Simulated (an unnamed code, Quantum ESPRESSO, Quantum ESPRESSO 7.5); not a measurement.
# Complex bands of BeSe, zinc blende type, lattice constant set to 5.254 Å

Wanted: the complex band structure of BeSe, zinc blende type, lattice constant set to 5.254 Å, as for a tunnel barrier.

Method: plane-wave DFT, LDA, GBRV ultrasoft pseudopotentials (cross-check by the unnamed code with PAW datasets), in Quantum ESPRESSO 7.5.

The structure was built from a prototype and need not be the compound's stable phase.

## Step 1: The structure

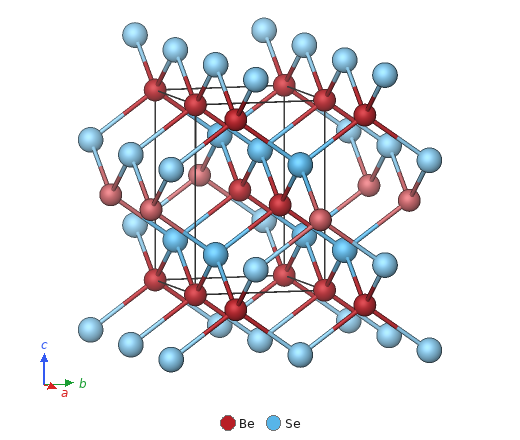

Start, viewed from the side, with the c axis up; beryllium red, selenium blue. 2×1×1 cells are drawn. Some periodic images of atoms are drawn too.

## Step 2: Ground state

pwcond needs a cell whose third axis lies along the current and stands perpendicular to the other two.

Contents of scf.in:

```
&control
  prefix = 'scf'
  outdir = './out'
  pseudo_dir = './pseudo'
  calculation = 'scf'
  tprnfor = .true.
/
&system
  ibrav = 0
  nat = 4
  ntyp = 2
  ecutwfc = 40
  ecutrho = 200
  occupations = 'fixed'
  nbnd = 14
/
&electrons
  conv_thr = 1e-09
  mixing_beta = 0.6
  electron_maxstep = 120
/
ATOMIC_SPECIES
  Be  9.0122  be_lda_v1.4.uspp.F.UPF
  Se  78.9710  se_lda_v1.uspp.F.UPF
CELL_PARAMETERS angstrom
  3.71513902835412 0.00000000000000 0.00000000000000
  0.00000000000000 3.71513902835412 0.00000000000000
  0.00000000000000 0.00000000000000 5.25400000000000
ATOMIC_POSITIONS crystal
  Be  0.000000000000 0.000000000000 0.000000000000
  Se  0.500000000000 0.000000000000 0.250000000000
  Be  0.500000000000 0.500000000000 0.500000000000
  Se  0.000000000000 0.500000000000 0.750000000000
K_POINTS automatic
  6 6 6 0 0 0
```

Launch:

```sh
$ OMP_NUM_THREADS=1 mpirun -n 2 pw.x -nk 2 -in scf.in > scf.out
```

Output:

```text
Program PWSCF v.7.5 starts
[citation notice left out]

     Parallel version (MPI & OpenMP), running on       2 processor cores
     Number of MPI processes:                 2
     Threads/MPI process:                     1

     MPI processes distributed on     1 nodes
[...]
Current dimensions of program PWSCF are:
     Max number of different atomic species (ntypx) = 10
     Max number of k-points (npk) =  40000
     Max angular momentum in pseudopotentials (lmaxx) =  4
     Found identity + ( -0.5000 -0.5000 -0.5000) symmetry
     This is a supercell, fractional translations are disabled
     Message from routine setup:
     using ibrav=0 with symmetry is DISCOURAGED, use correct ibrav instead

     K-points division:     npool     =       2
     Subspace diagonalization in iterative solution of the eigenvalue problem:
     a serial algorithm will be used

     G-vector sticks info
     --------------------
     sticks:   dense  smooth     PW     G-vecs:    dense   smooth      PW
     Sum         777     621    193                23349    16699    2887

     Using Slab Decomposition

     bravais-lattice index     =            0
     lattice parameter (alat)  =       7.0206  a.u.
     unit-cell volume          =     489.3694 (a.u.)^3
     number of atoms/cell      =            4
     number of atomic types    =            2
     number of electrons       =        20.00
     number of Kohn-Sham states=           14
     kinetic-energy cutoff     =      40.0000  Ry
     charge density cutoff     =     200.0000  Ry
     scf convergence threshold =      1.0E-09
     mixing beta               =       0.6000
     number of iterations used =            8  plain     mixing
     Exchange-correlation= SLA  PZ   NOGX NOGC
                           (   1   1   0   0   0   0   0)

     celldm(1)=   7.020595  celldm(2)=   0.000000  celldm(3)=   0.000000
     celldm(4)=   0.000000  celldm(5)=   0.000000  celldm(6)=   0.000000

     crystal axes: (cart. coord. in units of alat)
               a(1) = (   1.000000   0.000000   0.000000 )
               a(2) = (   0.000000   1.000000   0.000000 )
               a(3) = (   0.000000   0.000000   1.414214 )

     reciprocal axes: (cart. coord. in units 2 pi/alat)
               b(1) = (  1.000000  0.000000  0.000000 )
               b(2) = (  0.000000  1.000000  0.000000 )
               b(3) = (  0.000000  0.000000  0.707107 )

     PseudoPot. # 1 for Be read from file:
     ./pseudo/be_lda_v1.4.uspp.F.UPF
     Pseudo is Ultrasoft, Zval =  4.0
     Generated by new atomic code, or converted to UPF format
     Using radial grid of  769 points,  6 beta functions with:
                l(1) =   0
                l(2) =   0
                l(3) =   0
                l(4) =   1
                l(5) =   1
                l(6) =   2
     Q(r) pseudized with 10 coefficients,  rinner =    1.000   1.000   1.000
                                                       1.000   1.000

     PseudoPot. # 2 for Se read from file:
     ./pseudo/se_lda_v1.uspp.F.UPF
     Pseudo is Ultrasoft + core correction, Zval =  6.0
     Generated by new atomic code, or converted to UPF format
     Using radial grid of  877 points,  6 beta functions with:
                l(1) =   0
                l(2) =   0
                l(3) =   1
                l(4) =   1
                l(5) =   2
                l(6) =   2
     Q(r) pseudized with  8 coefficients,  rinner =    1.300   1.300   1.300
                                                       1.300   1.300

     atomic species   valence    mass     pseudopotential
     Be                4.00     9.01220     Be( 1.00)
     Se                6.00    78.97100     Se( 1.00)

      8 Sym. Ops. (no inversion) found

   Cartesian axes

     site n.     atom                  positions (alat units)
         1        Be     tau(   1) = (   0.0000000   0.0000000   0.0000000  )
         2        Se     tau(   2) = (   0.5000000   0.0000000   0.3535534  )
         3        Be     tau(   3) = (   0.5000000   0.5000000   0.7071068  )
         4        Se     tau(   4) = (   0.0000000   0.5000000   1.0606602  )

     number of k points=    40
                       cart. coord. in units 2pi/alat
        k(    1) = (   0.0000000   0.0000000   0.0000000), wk =   0.0092593
        k(    2) = (   0.0000000   0.0000000   0.1178511), wk =   0.0185185
        k(    3) = (   0.0000000   0.0000000   0.2357023), wk =   0.0185185
        k(    4) = (   0.0000000   0.0000000  -0.3535534), wk =   0.0092593
        k(    5) = (   0.0000000   0.1666667   0.0000000), wk =   0.0370370
        k(    6) = (   0.0000000   0.1666667   0.1178511), wk =   0.0740741
        k(    7) = (   0.0000000   0.1666667   0.2357023), wk =   0.0740741
        k(    8) = (   0.0000000   0.1666667  -0.3535534), wk =   0.0370370
        k(    9) = (   0.0000000   0.3333333   0.0000000), wk =   0.0370370
        k(   10) = (   0.0000000   0.3333333   0.1178511), wk =   0.0740741
[...]
k(   40) = (  -0.5000000  -0.5000000  -0.3535534), wk =   0.0092593

     Dense  grid:    23349 G-vectors     FFT dimensions: (  32,  32,  45)

     Smooth grid:    16699 G-vectors     FFT dimensions: (  30,  30,  40)

     Estimated max dynamical RAM per process >      61.26 MB

     Estimated total dynamical RAM >     116.82 MB

     Initial potential from superposition of free atoms

     starting charge      19.9996, renormalised to      20.0000
     Starting wfcs are   18 randomized atomic wfcs

     total cpu time spent up to now is        1.3 secs

     per-process dynamical memory:    30.8 Mb

     Self-consistent Calculation

     iteration #  1     ecut=    40.00 Ry     beta= 0.60
     Davidson diagonalization with overlap
     ethr =  1.00E-02,  avg # of iterations =  2.7

     Threshold (ethr) on eigenvalues was too large:
     Diagonalizing with lowered threshold

     Davidson diagonalization with overlap
     ethr =  2.77E-04,  avg # of iterations =  2.7

     total cpu time spent up to now is        2.5 secs

     total energy              =    -142.59102965 Ry
     estimated scf accuracy    <       0.05802721 Ry

     iteration #  2     ecut=    40.00 Ry     beta= 0.60
[...]
total energy              =    -142.59314726 Ry
     estimated scf accuracy    <       0.00455645 Ry

     iteration #  3     ecut=    40.00 Ry     beta= 0.60
[...]
total energy              =    -142.59349850 Ry
     estimated scf accuracy    <       0.00011464 Ry

     iteration #  4     ecut=    40.00 Ry     beta= 0.60
[...]
c_bands:  1 eigenvalues not converged
[...]
total energy              =    -142.59355633 Ry
     estimated scf accuracy    <       0.00000788 Ry

     iteration #  5     ecut=    40.00 Ry     beta= 0.60
[...]
total energy              =    -142.59356175 Ry
     estimated scf accuracy    <       0.00000006 Ry

     iteration #  6     ecut=    40.00 Ry     beta= 0.60
[...]
total energy              =    -142.59356207 Ry
     estimated scf accuracy    <          8.6E-09 Ry

     iteration #  7     ecut=    40.00 Ry     beta= 0.60
[...]
total energy              =    -142.59356207 Ry
     estimated scf accuracy    <          1.1E-09 Ry

     iteration #  8     ecut=    40.00 Ry     beta= 0.60
[...]
End of self-consistent calculation

          k = 0.0000 0.0000 0.0000 (  2071 PWs)   bands (ev):

   -93.6522 -93.6522  -8.9666  -7.3911  -0.2618   2.0324   2.0324   4.4840
     4.4841   4.4841   7.0724   8.2006   8.6600   9.4318

          k = 0.0000 0.0000 0.1179 (  2056 PWs)   bands (ev):

   -93.6523 -93.6519  -8.8839  -7.5311  -0.0069   2.1433   2.1433   3.9125
     4.2115   4.2115   7.2378   8.6732   8.8182   9.4306

          k = 0.0000 0.0000 0.2357 (  2052 PWs)   bands (ev):

   -93.6522 -93.6520  -8.6461  -7.8774   0.6837   2.4682   2.4682   2.8004
     3.6109   3.6109   7.6610   8.6460   9.3161  10.0923

          k = 0.0000 0.0000-0.3536 (  2044 PWs)   bands (ev):

   -93.6521 -93.6520  -8.2876  -8.2876   1.6641   1.6641   2.9793   2.9793
     2.9793   2.9793   8.1772   8.1772  10.0449  10.0449

          k = 0.0000 0.1667 0.0000 (  2062 PWs)   bands (ev):

   -93.6522 -93.6521  -8.8036  -7.3862  -0.0697   1.2572   2.2184   3.1905
     3.9439   4.3927   7.7551   8.8172   9.6408   9.8308

          k = 0.0000 0.1667 0.1179 (  2071 PWs)   bands (ev):

   -93.6523 -93.6521  -8.7262  -7.5054   0.0266   1.5185   2.3225   2.5651
     4.1715   4.1716   7.9068   8.6770   9.9431   9.9432

[...]
highest occupied, lowest unoccupied level (ev):     4.4841    7.0724

!    total energy              =    -142.59356207 Ry
     estimated scf accuracy    <          5.2E-11 Ry

     The total energy is the sum of the following terms:
     one-electron contribution =     -34.44588029 Ry
     hartree contribution      =      15.81037628 Ry
     xc contribution           =     -68.17876044 Ry
     ewald contribution        =     -55.77929762 Ry

     convergence has been achieved in   8 iterations

     Forces acting on atoms (cartesian axes, Ry/au):

     atom    1 type  1   force =     0.00000000    0.00000000    0.00000000
     atom    2 type  2   force =     0.00000000    0.00000000   -0.00000056
     atom    3 type  1   force =     0.00000000    0.00000000    0.00000000
     atom    4 type  2   force =     0.00000000    0.00000000    0.00000056

     Total force =     0.000001     Total SCF correction =     0.000002
     SCF correction compared to forces is large: reduce conv_thr to get better values

[...]
=------------------------------------------------------------------------------=
   JOB DONE.
=------------------------------------------------------------------------------=
```

It took 9.7 s on 2 MPI ranks of Intel Xeon Platinum 8488C (Sapphire Rapids), shared host; peak memory 0.21 GiB.

Read from the output:

```
free energy                          : -1940.0842 eV
valence top, on the run's zero       : 4.484 eV
conduction bottom, on the run's zero : 7.072 eV
gap by band count                    : 2.588 eV
```

The program's own clock; routines nest. Time by routine:

```csv
routine,wall time (s),calls
PWSCF,8.93,1
electrons,7.46,1
c_bands,6.08,9
cegterg,4.93,180
h_psi,3.83,1030
vloc_psi,3,1030
fftw,2.95,19320
init_run,1.18,1
sum_band,1.08,9
calbec,0.58,1290
h_psi:calbec,0.43,1030
wfcinit,0.38,1
potinit,0.36,1
hinit0,0.36,1
```

The run needed 8 iterations to bring the estimated error under 1e-09 Ry.

(Part 1 of 3 ends here.)

[Logs are printed without paths, hosts, clocks, repeated set-up lines and the standing remarks that a program may print on its own settings, such as how far it seeks lower states.]

[Hosts, paths, dates, database ids (printed as entryN), source tags and the programs' standing remarks are cut or masked in the printed files.]

[Maps of the electrostatic potential energy from the unnamed code leave out the sawtooth potential of an applied field or a dipole correction, so their vacuum need not be flat; planar profiles and work functions include it.]
